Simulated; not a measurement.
**Frequency calculation, with input and output: BCl2**

BCl2, multiplicity 2, SMILES Cl[B]Cl, computed with CCSD/def2-SVP, ROHF.

The geometry was optimised with CCSD/def2-SVP. Figures and captions count atoms from 1; the log counts them from 0 in places.

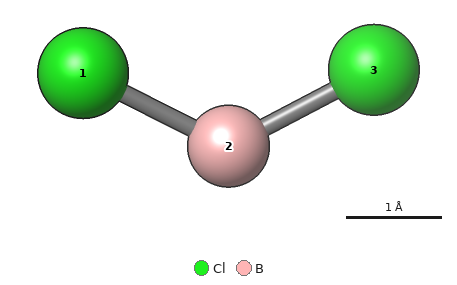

The structure (ball-and-stick view, seen on its broad side; atoms are numbered from 1 in the order of the input).

### Input file
```yaml
crystal:
  periodic: [false, false, false]
  atoms:
    - {symbol: Cl, position_ang: [0.373357, -1.534721, 0.029982]}
    - {symbol: B, position_ang: [-0.465855, -0.050404, -0.257970]}
    - {symbol: Cl, position_ang: [0.081597, 1.520325, 0.214788]}
basis:
  gaussian: {orbitals: def2-SVP}
phonons: {temperatures: {t_min: 100, t_max: 600, t_step: 100}}
correlation: {method: ccsd, electrons: all}
magnetization: {spin_polarized: false, initial_magnetization: 1}
accuracy: low
```

Hardware: 1 thread of Arm Neoverse V2, 24 GiB of memory available, shared host.

Launch command:
```bash
dft run run.yaml --threads 1 --pin off --max-ram 2610MiB --events-out events.jsonl --progress --plain --runs-dir runs
```

### Log
```
Functional definition: HF
  name "HF"
  exchange = exact_x
  correlation = 0
505 factors; integrals over basis functions are off by at most 2.5e-4 eV
mean field evaluation 1: about -25669.6699 eV, gradient 1.4e1 eV
mean field evaluation 2: about -25669.7526 eV, gradient 1.4e1 eV
mean field evaluation 4: about -25670.9757 eV, gradient 2.0e0 eV
mean field evaluation 8: about -25671.0255 eV, gradient 1.0e-1 eV
mean field evaluation 16: about -25670.6430 eV, gradient 6.9e0 eV
mean field evaluation 32: about -25668.2809 eV, gradient 2.3e-3 eV
mean field -25671.02560193 eV, -943.3927904250 hartree, gradient 4.4e-6 eV, S^2 0.750000; 1 other end points of the search recorded, 0 dependent functions left out
determinant -25671.02560193 eV, -943.3927904250 hartree, with singles and doubles -25681.20227994 eV, -943.7667764437 hartree
determinant -25668.28094151 eV, -943.2919260146 hartree, with singles and doubles -25678.73780954 eV, -943.6762088271 hartree
reference -25671.02560193 eV, -943.3927904250 hartree; 20, 19 occupied and 30, 31 virtual orbitals, 505 factors
second order -9.43452834 eV of doubles, -0.02692234 eV of singles
cycle   1  -10.17675026 eV  change   -7.2e-5 eV  update   4.1e-4
cycle   2  -10.17679927 eV  change   -4.9e-5 eV  update   2.5e-4
cycle   3  -10.17679125 eV  change    8.0e-6 eV  update   9.6e-5
cycle   4  -10.17678973 eV  change    1.5e-6 eV  update   3.1e-5
cycle   5  -10.17682968 eV  change   -4.0e-5 eV  update   6.4e-6
cycle   6  -10.17683887 eV  change   -9.2e-6 eV  update   2.7e-6
cycle   7  -10.17683791 eV  change    9.6e-7 eV  update   7.4e-7
the calculation of the forces begins
mean field evaluation 64: about -25670.8842 eV, gradient 7.6e-1 eV
these checks for a lower state are left out or cut short: starts, cluster_reference, orbital_swaps, neighbouring_geometries, increment
505 factors; integrals over basis functions are off by at most 2.5e-4 eV
mean field -25671.02598887 eV, -943.3928046444 hartree, gradient 8.5e-6 eV, S^2 0.750000; 0 other end points of the search recorded, 0 dependent functions left out
reference -25671.02598887 eV, -943.3928046444 hartree; 20, 19 occupied and 30, 31 virtual orbitals, 505 factors
second order -9.43396326 eV of doubles, -0.02690740 eV of singles
cycle   1  -9.91657665 eV  change   -4.6e-1 eV  update   7.2e-2
cycle   2  -10.12505590 eV  change   -2.1e-1 eV  update   2.3e-2
cycle   3  -10.18226046 eV  change   -5.7e-2 eV  update   1.4e-2
cycle   4  -10.17642767 eV  change    5.8e-3 eV  update   4.5e-3
cycle   5  -10.17626928 eV  change    1.6e-4 eV  update   1.3e-3
cycle   6  -10.17630635 eV  change   -3.7e-5 eV  update   4.2e-4
cycle   7  -10.17638964 eV  change   -8.3e-5 eV  update   1.7e-4
cycle   8  -10.17643846 eV  change   -4.9e-5 eV  update   5.3e-5
cycle   9  -10.17642840 eV  change    1.0e-5 eV  update   1.6e-5
cycle  10  -10.17642967 eV  change   -1.3e-6 eV  update   4.5e-6
cycle  11  -10.17643063 eV  change   -9.6e-7 eV  update   1.7e-6
cycle  12  -10.17642989 eV  change    7.4e-7 eV  update   5.5e-7
the calculation of the forces begins
these checks for a lower state are left out or cut short: starts, cluster_reference, orbital_swaps, neighbouring_geometries, increment
505 factors; integrals over basis functions are off by at most 2.5e-4 eV
mean field -25671.02516788 eV, -943.3927744736 hartree, gradient 8.4e-6 eV, S^2 0.750000; 0 other end points of the search recorded, 0 dependent functions left out
reference -25671.02516788 eV, -943.3927744736 hartree; 20, 19 occupied and 30, 31 virtual orbitals, 505 factors
second order -9.43509453 eV of doubles, -0.02693743 eV of singles
cycle   1  -9.91764790 eV  change   -4.6e-1 eV  update   7.2e-2
cycle   2  -10.12600227 eV  change   -2.1e-1 eV  update   2.3e-2
cycle   3  -10.18307475 eV  change   -5.7e-2 eV  update   1.4e-2
cycle   4  -10.17724826 eV  change    5.8e-3 eV  update   4.5e-3
cycle   5  -10.17708790 eV  change    1.6e-4 eV  update   1.3e-3
cycle   6  -10.17712388 eV  change   -3.6e-5 eV  update   4.1e-4
cycle   7  -10.17720670 eV  change   -8.3e-5 eV  update   1.7e-4
cycle   8  -10.17725542 eV  change   -4.9e-5 eV  update   5.3e-5
cycle   9  -10.17724537 eV  change    1.0e-5 eV  update   1.6e-5
cycle  10  -10.17724661 eV  change   -1.2e-6 eV  update   4.4e-6
cycle  11  -10.17724758 eV  change   -9.7e-7 eV  update   1.7e-6
cycle  12  -10.17724685 eV  change    7.4e-7 eV  update   5.4e-7
the calculation of the forces begins
these checks for a lower state are left out or cut short: starts, cluster_reference, orbital_swaps, neighbouring_geometries, increment
505 factors; integrals over basis functions are off by at most 2.5e-4 eV
mean field -25671.02585951 eV, -943.3927998905 hartree, gradient 2.3e-6 eV, S^2 0.750000; 0 other end points of the search recorded, 0 dependent functions left out
reference -25671.02585951 eV, -943.3927998905 hartree; 20, 19 occupied and 30, 31 virtual orbitals, 505 factors
second order -9.43400978 eV of doubles, -0.02691942 eV of singles
cycle   1  -9.91666818 eV  change   -4.6e-1 eV  update   7.2e-2
cycle   2  -10.12516138 eV  change   -2.1e-1 eV  update   2.3e-2
cycle   3  -10.18237956 eV  change   -5.7e-2 eV  update   1.4e-2
cycle   4  -10.17654757 eV  change    5.8e-3 eV  update   4.5e-3
cycle   5  -10.17638902 eV  change    1.6e-4 eV  update   1.3e-3
cycle   6  -10.17642578 eV  change   -3.7e-5 eV  update   4.2e-4
cycle   7  -10.17650888 eV  change   -8.3e-5 eV  update   1.7e-4
cycle   8  -10.17655798 eV  change   -4.9e-5 eV  update   5.3e-5
cycle   9  -10.17654792 eV  change    1.0e-5 eV  update   1.6e-5
cycle  10  -10.17654913 eV  change   -1.2e-6 eV  update   4.5e-6
cycle  11  -10.17655009 eV  change   -9.7e-7 eV  update   1.7e-6
cycle  12  -10.17654935 eV  change    7.4e-7 eV  update   5.5e-7
the calculation of the forces begins
these checks for a lower state are left out or cut short: starts, cluster_reference, orbital_swaps, neighbouring_geometries, increment
505 factors; integrals over basis functions are off by at most 2.5e-4 eV
mean field evaluation 96: about -25671.0253 eV, gradient 9.3e-2 eV
mean field -25671.02528004 eV, -943.3927785956 hartree, gradient 9.8e-6 eV, S^2 0.750000; 0 other end points of the search recorded, 0 dependent functions left out
reference -25671.02528004 eV, -943.3927785956 hartree; 20, 19 occupied and 30, 31 virtual orbitals, 505 factors
second order -9.43504814 eV of doubles, -0.02692537 eV of singles
cycle   1  -9.91755621 eV  change   -4.6e-1 eV  update   7.2e-2
cycle   2  -10.12589656 eV  change   -2.1e-1 eV  update   2.3e-2
cycle   3  -10.18295591 eV  change   -5.7e-2 eV  update   1.4e-2
cycle   4  -10.17712759 eV  change    5.8e-3 eV  update   4.5e-3
cycle   5  -10.17696852 eV  change    1.6e-4 eV  update   1.3e-3
cycle   6  -10.17700413 eV  change   -3.6e-5 eV  update   4.1e-4
cycle   7  -10.17708707 eV  change   -8.3e-5 eV  update   1.7e-4
cycle   8  -10.17713569 eV  change   -4.9e-5 eV  update   5.3e-5
cycle   9  -10.17712576 eV  change    9.9e-6 eV  update   1.6e-5
cycle  10  -10.17712700 eV  change   -1.2e-6 eV  update   4.4e-6
cycle  11  -10.17712797 eV  change   -9.7e-7 eV  update   1.7e-6
cycle  12  -10.17712723 eV  change    7.4e-7 eV  update   5.4e-7
the calculation of the forces begins
these checks for a lower state are left out or cut short: starts, cluster_reference, orbital_swaps, neighbouring_geometries, increment
505 factors; integrals over basis functions are off by at most 2.5e-4 eV
mean field -25671.02509951 eV, -943.3927719613 hartree, gradient 9.4e-7 eV, S^2 0.750000; 0 other end points of the search recorded, 0 dependent functions left out
reference -25671.02509951 eV, -943.3927719613 hartree; 20, 19 occupied and 30, 31 virtual orbitals, 505 factors
second order -9.43513522 eV of doubles, -0.02693952 eV of singles
cycle   1  -9.91769048 eV  change   -4.6e-1 eV  update   7.2e-2
cycle   2  -10.12604220 eV  change   -2.1e-1 eV  update   2.3e-2
cycle   3  -10.18311158 eV  change   -5.7e-2 eV  update   1.4e-2
cycle   4  -10.17728547 eV  change    5.8e-3 eV  update   4.5e-3
cycle   5  -10.17712511 eV  change    1.6e-4 eV  update   1.3e-3
cycle   6  -10.17716081 eV  change   -3.6e-5 eV  update   4.1e-4
cycle   7  -10.17724379 eV  change   -8.3e-5 eV  update   1.7e-4
cycle   8  -10.17729238 eV  change   -4.9e-5 eV  update   5.3e-5
cycle   9  -10.17728226 eV  change    1.0e-5 eV  update   1.6e-5
cycle  10  -10.17728358 eV  change   -1.3e-6 eV  update   4.4e-6
cycle  11  -10.17728452 eV  change   -9.4e-7 eV  update   1.7e-6
cycle  12  -10.17728380 eV  change    7.1e-7 eV  update   5.5e-7
the calculation of the forces begins
these checks for a lower state are left out or cut short: starts, cluster_reference, orbital_swaps, neighbouring_geometries, increment
505 factors; integrals over basis functions are off by at most 2.5e-4 eV
mean field -25671.02599449 eV, -943.3928048511 hartree, gradient 9.2e-7 eV, S^2 0.750000; 0 other end points of the search recorded, 0 dependent functions left out
reference -25671.02599449 eV, -943.3928048511 hartree; 20, 19 occupied and 30, 31 virtual orbitals, 505 factors
second order -9.43392370 eV of doubles, -0.02690543 eV of singles
cycle   1  -9.91653496 eV  change   -4.6e-1 eV  update   7.2e-2
cycle   2  -10.12501685 eV  change   -2.1e-1 eV  update   2.3e-2
cycle   3  -10.18222481 eV  change   -5.7e-2 eV  update   1.4e-2
cycle   4  -10.17639089 eV  change    5.8e-3 eV  update   4.5e-3
cycle   5  -10.17623336 eV  change    1.6e-4 eV  update   1.3e-3
cycle   6  -10.17627022 eV  change   -3.7e-5 eV  update   4.2e-4
cycle   7  -10.17635339 eV  change   -8.3e-5 eV  update   1.7e-4
cycle   8  -10.17640245 eV  change   -4.9e-5 eV  update   5.3e-5
cycle   9  -10.17639233 eV  change    1.0e-5 eV  update   1.6e-5
cycle  10  -10.17639363 eV  change   -1.3e-6 eV  update   4.5e-6
cycle  11  -10.17639461 eV  change   -9.8e-7 eV  update   1.7e-6
cycle  12  -10.17639388 eV  change    7.3e-7 eV  update   5.6e-7
the calculation of the forces begins
Total energy: -25681.20243984 eV, -943.7667823200 hartree
Atom 0 at     0.373357    -1.534721     0.029982 Å, force     0.000780    -0.000502     0.000366 eV/Å
Atom 1 at    -0.465855    -0.050404    -0.257970 Å, force    -0.001455    -0.000091    -0.000798 eV/Å
Atom 2 at     0.081597     1.520325     0.214788 Å, force     0.000675     0.000592     0.000432 eV/Å
Dipole moment:     0.069729     0.004345     0.038253 e Å
Vibrations: 293.31 738.45 1041.15 cm⁻¹, zero-point energy 0.128504 eV
```

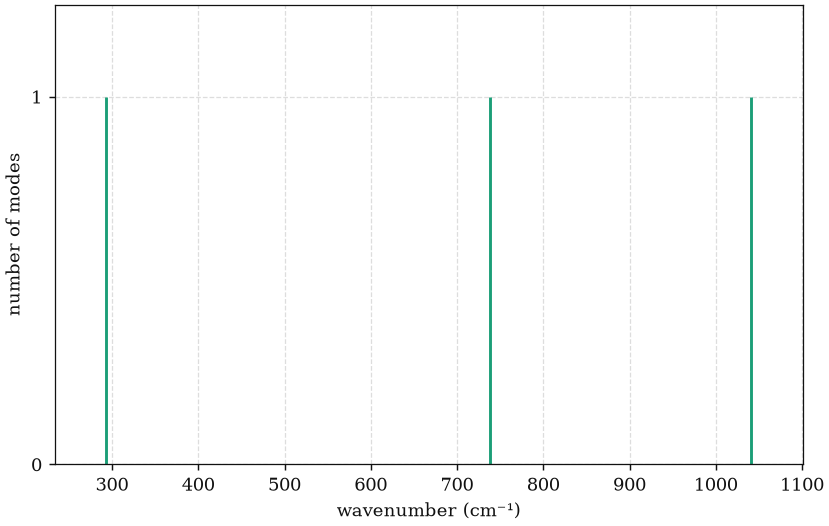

Harmonic vibrational wavenumbers from the force constants; neighbouring modes closer than 3 cm⁻¹ are counted in one stick. 3 modes from 293 to 1041 cm⁻¹, none imaginary.

### Key numbers

| quantity | value |
| --- | --- |
| outcome | converged |
| total energy | −943.766782 hartree |
| SCF energy | −943.392790 hartree |
| MP2 energy | −943.740492 hartree |
| CCSD energy | −943.766782 hartree |
| correlation energy | −0.373992 hartree |
| basis functions | 50 |
| largest force | 0.002 eV/Å |
| T1 diagnostic | 0.012 |
| ⟨S²⟩ | 0.750 |
| SCF solution under orbital rotations | stable |
| zero-point energy | 0.004722 hartree |
| wavenumbers, lowest and highest | 293 and 1041 cm⁻¹ |
| wall time | 1.7 min |
| peak memory | 0.32 GiB |

### Notes

The input asks for low accuracy.
